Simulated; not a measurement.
C2H3FS

```xyz
7

C    -2.6158    0.4318   -1.3386
C    -1.5842    1.4870   -1.1617
F    -1.1959    1.5462    0.1099
S    -0.9562    2.4701   -2.2693
H    -2.9452    0.3708   -2.3804
H    -2.2046   -0.5382   -1.0143
H    -3.4748    0.6481   -0.6823
```

Geometry: PBE0-D3(BJ)/def2-SVP.

These are results of an electronic-structure code, isolated molecule in a Gaussian basis; Kohn-Sham density functional theory, functional PBE0, not measurements.

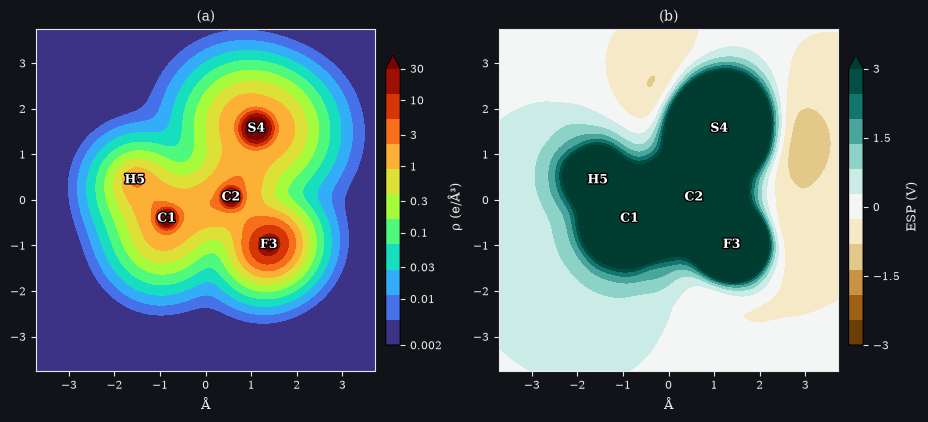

Figure 1. (a) electron density; (b) molecular electrostatic potential on the plane of atoms F3, C2 and S4.

What does the map show?

The plane passes through C, F, S and H nuclei.
C–F (1.33 Å): the density is about 2.4 e/Å³ at the midpoint.
C–C (1.49 Å): ρ at the midpoint is about 1.8 e/Å³.
C–S (1.61 Å): ρ at the midpoint is about 1.7 e/Å³.
C–H (1.09 Å): ρ is about 2 e/Å³ halfway.
In this plane, outside the dense part of the molecule, the potential is most negative (−1.1 V) near S4.

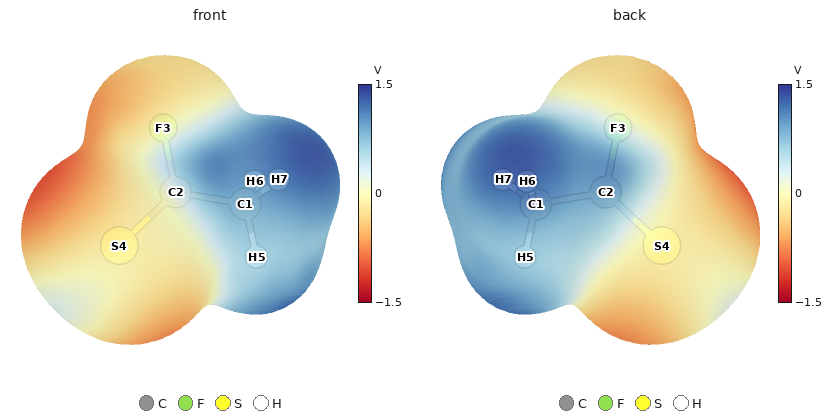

Figure 2. The electrostatic potential painted on the density surface at 0.002 e/bohr³, seen from the front and from behind; red is negative and blue positive.

Describe the electrostatic potential map.

The most negative region (about −1.0 V, or −23 kcal/mol for a unit charge) lies over S4, the most positive (about +1.4 V, or +32 kcal/mol for a unit charge) over H6 and H7.

How polar is the molecule by this calculation?

Its dipole moment is 2.50 D.

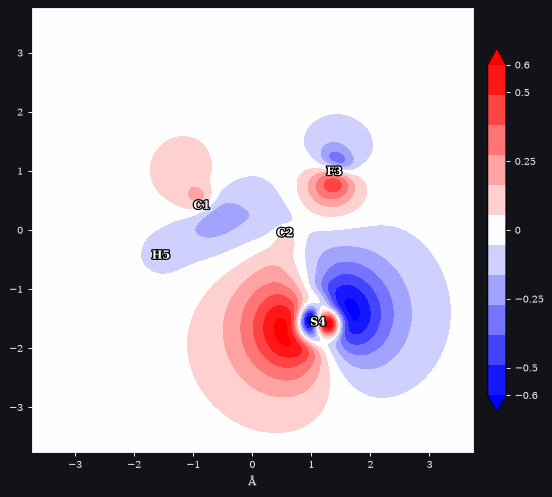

Figure 3. The HOMO on the plane of atoms C1, C2 and S4 (values in Å⁻³ᐟ²; the overall sign is arbitrary).

Describe this orbital and give its energy.

By Hirshfeld shares it lies mainly on S4 (about 85 %) and C2 (about 10 %); largely a lone pair of S4. Its energy is −7.15 eV.

Time and hardware: the run behind this (7 atoms in its input) took 4.2 s of wall time on one thread of Intel Xeon 6975P-C (Granite Rapids). Command: `dft run input.yaml --threads 1 --pin off --max-ram 2610MiB --events-out events.jsonl --progress --plain --runs-dir runs`. The host was shared, and the program was a development build.
